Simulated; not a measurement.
```sh
dft run in.yaml --threads 4 --pin off --events-out ev --progress --plain --max-ram 46080MiB --backend cpu
```

```yaml
crystal:
  periodic: [false, false, false]
  atoms:
    - {symbol: C, position_ang: [1.936750, -0.708127, 0.494273]}
    - {symbol: Ga, position_ang: [0.300885, 0.287837, 0.146576]}
    - {symbol: C, position_ang: [-0.966795, 0.605044, 1.623325]}
    - {symbol: C, position_ang: [-0.060477, 0.954419, -1.673570]}
    - {symbol: H, position_ang: [2.211351, -1.091211, 1.475231]}
    - {symbol: H, position_ang: [2.673625, -0.941357, -0.271929]}
    - {symbol: H, position_ang: [-1.400468, 1.606292, 1.567522]}
    - {symbol: H, position_ang: [-1.796033, -0.106557, 1.554579]}
    - {symbol: H, position_ang: [-0.500699, 0.477369, 2.601871]}
    - {symbol: H, position_ang: [-1.084185, 0.723235, -1.978723]}
    - {symbol: H, position_ang: [0.626580, 0.540015, -2.413001]}
    - {symbol: H, position_ang: [0.037771, 2.044305, -1.694673]}
basis:
  gaussian: {orbitals: def2-TZVPP}
magnetization: {spin_polarized: true, initial_magnetization: 1}
hamiltonian: {xc: {name: B97M-V}}
```

Work out the structure from the coordinates.

Formula C₃H₈Ga. It is an open-shell species. Coordination: 1 C trigonal planar; 1 Ga trigonal planar; 2 C tetrahedral.

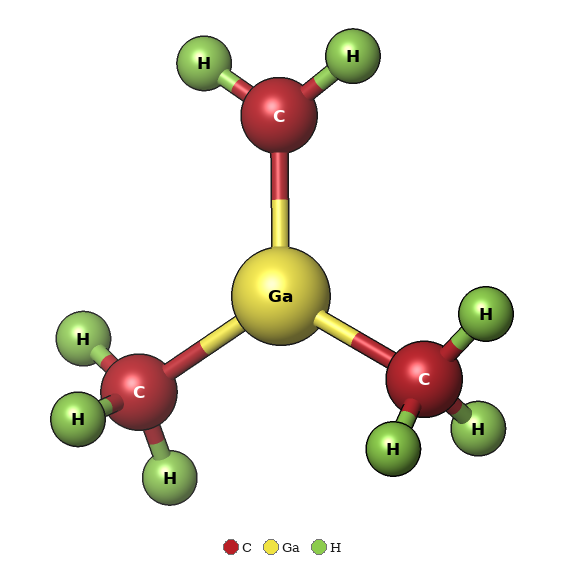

The B97M-V/def2-TZVPP run behind this (12 atoms in its input) took 10 s of wall time on 4 threads of AMD EPYC 7R13. The host was shared, so the time is rough. The program was a development build.
